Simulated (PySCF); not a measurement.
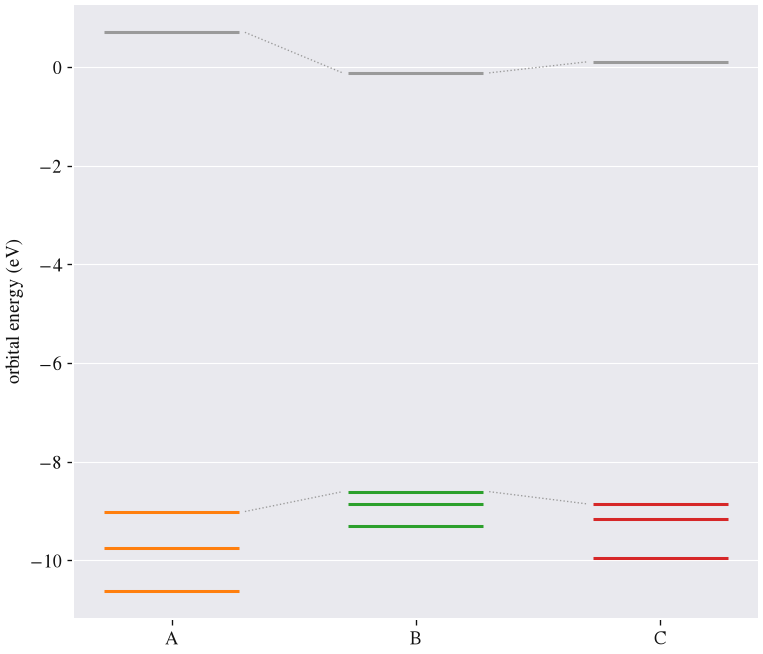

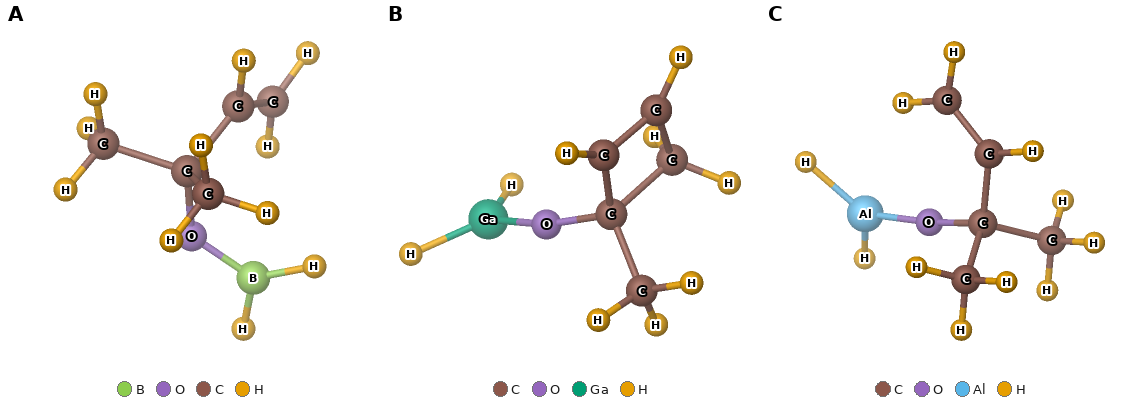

Related molecules: A is C₅H₁₁BO, SMILES BOC(C)(C)C=C; B is C₅H₉GaO, SMILES C[C@@]1([O][GaH2])C=CC1, singlet; C is C₅H₁₁AlO, SMILES C=CC(C)(C)[O][AlH2], singlet. Frontier orbital energies, CAM-B3LYP/def2-SVPD, PySCF, at a GFN2-xTB geometry (no frequency check); drawn are at most three filled levels and, in grey, the LUMO with any level within 0.03 eV of it; dotted lines join the HOMOs and the LUMOs.

**What does the change do to the frontier levels?**

From A to B the HOMO rises by 0.40 eV and the LUMO falls by 0.82 eV, so the separation goes from 9.71 to 8.49 eV. From A to C the HOMO rises by 0.16 eV and the LUMO falls by 0.60 eV, so the separation goes from 9.71 to 8.96 eV.

Limits of at least one run: empty levels above zero depend strongly on the basis; one conformer of a flexible molecule; the tight-binding geometry is rougher than a DFT one and adds to the error.

Run times: 3 timed runs behind this (TDDFT CAM-B3LYP/def2-SVPD; inputs of 16 to 18 atoms) took 91 s to 1.9 min of wall time each, on one thread of Arm Neoverse N1. The hosts were shared with other jobs.
